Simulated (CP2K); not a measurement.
**C2H10B2O (SMILES BC[O+]([BH3-])C) at GFN1-xTB**

What is the energy change on altering one bond length of C2H10B2O at GFN1-xTB? 

Program for the calculation: CP2K 2026.2.

5 further runs of the same task are left out: 3 that didn't finish, 2 set aside as unsound or not needed.

### 1 The molecule

C2H10B2O has 15 atoms, charge 0, and is taken as a singlet. SMILES: `BC[O+]([BH3-])C`. The coordinates come from a GFN2-xTB relaxation. This is one conformer, not always the lowest.

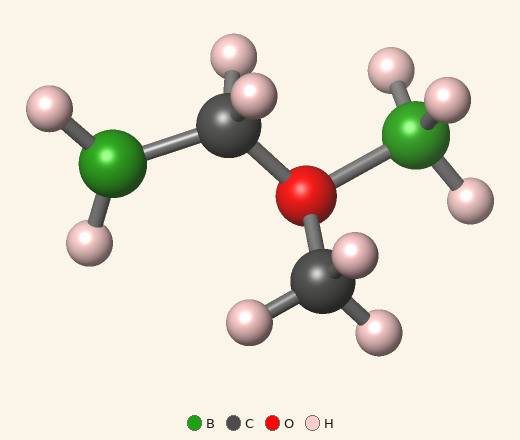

Viewed from a chosen angle; boron green, carbon dark grey, oxygen red, hydrogen pink.

### 2 The energy at GFN1-xTB

run.inp

```
&FORCE_EVAL
   METHOD QUICKSTEP
   &DFT
      &QS
         METHOD XTB
         EPS_DEFAULT 1.0E-10
         &XTB
            GFN_TYPE 1
            CHECK_ATOMIC_CHARGES F
         &END
      &END
      &POISSON
         PERIODIC NONE
         POISSON_SOLVER ANALYTIC
      &END
      &SCF
         SCF_GUESS ATOMIC
         EPS_SCF 1.0E-07
         MAX_SCF 80
         ADDED_MOS 2
         &DIAGONALIZATION
            ALGORITHM STANDARD
         &END
         &MIXING
            METHOD BROYDEN_MIXING
            ALPHA 0.4
            NBUFFER 8
         &END
         &SMEAR ON
            METHOD FERMI_DIRAC
            ELECTRONIC_TEMPERATURE [K] 300
         &END
      &END
      &PRINT
         &MOMENTS
            PERIODIC F
            REFERENCE COM
            MAX_MOMENT 1
         &END
         &MO ON
            ENERGIES T
            OCCUPATION_NUMBERS T
            NDIGITS 6
            &EACH
               QS_SCF 0
            &END
            ADD_LAST NUMERIC
         &END
         &HIRSHFELD OFF
         &END
      &END
   &END
   &SUBSYS
      &CELL
         ABC 14 14.2 14
         PERIODIC NONE
      &END
      &COORD
         B     -1.090420     1.749050     0.881970
         C     -0.143520     0.504810     0.878980
         O      0.302290     0.031980    -0.399620
         B      1.621510    -0.938410    -0.259950
         C     -0.733130    -0.600020    -1.121080
         H     -1.354150     2.320610    -0.100730
         H     -1.498600     2.116120     1.910760
         H     -0.526170    -0.346320     1.463860
         H      0.776810     0.799420     1.400700
         H      1.916770    -1.201580    -1.378220
         H      2.424850    -0.256880     0.291310
         H      1.279910    -1.885980     0.381820
         H     -0.327730    -0.874070    -2.092670
         H     -1.075770    -1.507160    -0.610830
         H     -1.572650     0.088430    -1.246300
      &END
      &TOPOLOGY
         &CENTER_COORDINATES
         &END
      &END
   &END
&END
&GLOBAL
   PROJECT_NAME run
   RUN_TYPE ENERGY
   PRINT_LEVEL MEDIUM
&END
```

The run is started by

```bash
$ OMP_NUM_THREADS=1 cp2k.psmp run.inp > run.out
```

What it wrote:

```text
CP2K| version string:                                       CP2K version 2026.2
[...]
 GLOBAL| Method name                                                        CP2K
[...]
 GLOBAL| Run type                                                         ENERGY
[...]
                             - Atoms:                                         15
[...]
                             - Spherical basis functions:                     40
[...]
 Number of electrons:                                                         30
[...]
     1 NoMix/Diag. 0.40E+00    0.0     0.42655470       -16.9632204711 -1.70E+01
[...]
    65 Broy./Diag. 0.40E+00    0.0     0.00000001       -17.0275562516 -1.10E-07
  *** SCF run converged in    65 steps ***
[...]
  Fermi energy:                                                -0.33946221510501
[...]
 TB_DIPOLE| Moment [Debye]         -4.00780476       1.38632641       0.66542171
 TB_DIPOLE| Derivative [a.u.]       0.00000000       0.00000000       0.00000000
[...]
 ENERGY| Total FORCE_EVAL ( QS ) energy [hartree]            -17.027556251610324
[...]
```

Wall time 1.6 s (1 thread of Intel Xeon Platinum 8375C at 2.90GHz (Ice Lake), shared host); peak memory 0.19 GiB.

### 3 The distorted shape at the same level

calc.inp

```
&GLOBAL
    PROJECT_NAME calc
    RUN_TYPE ENERGY
    PRINT_LEVEL MEDIUM
&END GLOBAL

&FORCE_EVAL
    METHOD QS
    &DFT
        CHARGE 0
        MULTIPLICITY 1
        # Quickstep
        &QS
            METHOD XTB
            EPS_DEFAULT 1.0E-10
            &XTB
                GFN_TYPE 1
                CHECK_ATOMIC_CHARGES F
            &END XTB
        &END QS
        # cluster boundary conditions
        &POISSON
            PERIODIC NONE
            POISSON_SOLVER ANALYTIC
        &END POISSON
        # self-consistent field
        &SCF
            SCF_GUESS ATOMIC
            EPS_SCF 1.0E-07
            MAX_SCF 80
            ADDED_MOS 2
            &DIAGONALIZATION
                ALGORITHM STANDARD
            &END DIAGONALIZATION
            &MIXING
                METHOD BROYDEN_MIXING
                ALPHA 0.4
                NBUFFER 8
            &END MIXING
            &SMEAR ON
                METHOD FERMI_DIRAC
                ELECTRONIC_TEMPERATURE [K] 300
            &END SMEAR
        &END SCF
        # extra output
        &PRINT
            &MOMENTS
                PERIODIC F
                REFERENCE COM
                MAX_MOMENT 1
            &END MOMENTS
            &MO ON
                ENERGIES T
                OCCUPATION_NUMBERS T
                NDIGITS 6
                &EACH
                    QS_SCF 0
                &END EACH
                ADD_LAST NUMERIC
            &END MO
            &HIRSHFELD OFF
            &END HIRSHFELD
        &END PRINT
    &END DFT
    &SUBSYS
        &CELL
            ABC [angstrom] 14 14.2 13.9
            PERIODIC NONE
        &END CELL
        &COORD
            B     -1.045825     1.701753     0.754071
            C     -0.098925     0.457513     0.751081
            O      0.302290     0.031980    -0.399620
            B      1.621510    -0.938410    -0.259950
            C     -0.733130    -0.600020    -1.121080
            H     -1.309555     2.273313    -0.228629
            H     -1.454005     2.068823     1.782861
            H     -0.481575    -0.393617     1.335961
            H      0.821405     0.752123     1.272801
            H      1.916770    -1.201580    -1.378220
            H      2.424850    -0.256880     0.291310
            H      1.279910    -1.885980     0.381820
            H     -0.327730    -0.874070    -2.092670
            H     -1.075770    -1.507160    -0.610830
            H     -1.572650     0.088430    -1.246300
        &END COORD
        &TOPOLOGY
            &CENTER_COORDINATES
            &END CENTER_COORDINATES
        &END TOPOLOGY
    &END SUBSYS
&END FORCE_EVAL
```

The run is started by

```bash
$ OMP_NUM_THREADS=1 cp2k.psmp -i calc.inp -o calc.out
```

What it wrote:

```text
CP2K| version string:                                       CP2K version 2026.2
[...]
 GLOBAL| Method name                                                        CP2K
[...]
 GLOBAL| Run type                                                         ENERGY
[...]
                             - Atoms:                                         15
[...]
                             - Spherical basis functions:                     40
[...]
 Number of electrons:                                                         30
[...]
     1 NoMix/Diag. 0.40E+00    0.0     0.30800778       -16.9601881746 -1.70E+01
[...]
    39 Broy./Diag. 0.40E+00    0.0     0.00000006       -17.0104259251  1.61E-09
  *** SCF run converged in    39 steps ***
[...]
  Fermi energy:                                                -0.33464426647393
[...]
 TB_DIPOLE| Moment [Debye]         -3.74246694       1.12565478       0.27488923
 TB_DIPOLE| Derivative [a.u.]       0.00000000       0.00000000       0.00000000
[...]
 ENERGY| Total FORCE_EVAL ( QS ) energy [hartree]            -17.010425925104606
[...]
```

Wall time 1.5 s (1 thread of Intel Xeon Platinum 8375C at 2.90GHz (Ice Lake), shared host); peak memory 0.19 GiB.

### 4 What came out

Level: GFN1-xTB.

| quantity | value |
| --- | --- |
| first shape: total energy | -17.02756 Eh |
| first shape: dipole moment (from atomic charges alone) | 4.29 D |
| first shape: HOMO energy | -10.84 eV |
| first shape: LUMO energy | -8.34 eV |
| first shape: HOMO–LUMO gap | 2.50 eV |
| first shape: dispersion energy | -12.44 kJ/mol |
| distorted shape: total energy | -17.01043 Eh |
| distorted shape: dipole moment (from atomic charges alone) | 3.92 D |
| distorted shape: HOMO energy | -10.96 eV |
| distorted shape: LUMO energy | -8.21 eV |
| distorted shape: HOMO–LUMO gap | 2.75 eV |
| distorted shape: dispersion energy | -12.61 kJ/mol |
| energy change with the C2–O3 bond shortened from 1.434 to 1.291 Å | 0.466 eV |

**Reading.** With the C2–O3 bond shortened from 1.434 to 1.291 Å the energy rises by 0.47 eV (10.7 kcal/mol). The first shape isn't relaxed at this level, so the change isn't measured from a minimum. The dipole (first shape) comes from point charges on the atoms alone, without atomic dipoles, so it is partial. The dipole (distorted shape) comes from point charges on the atoms alone, without atomic dipoles, so it is partial.
